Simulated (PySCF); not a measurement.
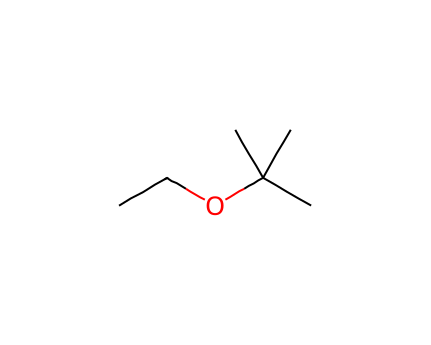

Computed geometry: PBE0-D3(BJ)/def2-SVP optimisation. No frequency run is at hand to confirm it as a minimum. Properties computed with WP04/pcSseg-1 in chloroform (IEF-PCM) (PySCF 2.14.0).

What does the calculation give?

The species is C6H14O (`CCOC(C)(C)C`).
- dipole moment: 1.60 D
- HOMO energy (Kohn–Sham orbital): −8.30 eV
- LUMO energy (Kohn–Sham orbital): 0.02 eV
- HOMO–LUMO gap: 8.32 eV

Timing: the WP04/pcSseg-1 NMR shielding run behind this (21 atoms in its input) took 27 s (wall time) on one thread of Intel Xeon Platinum 8488C, with a peak memory of 1 GiB. The host was shared, so the time is rough.
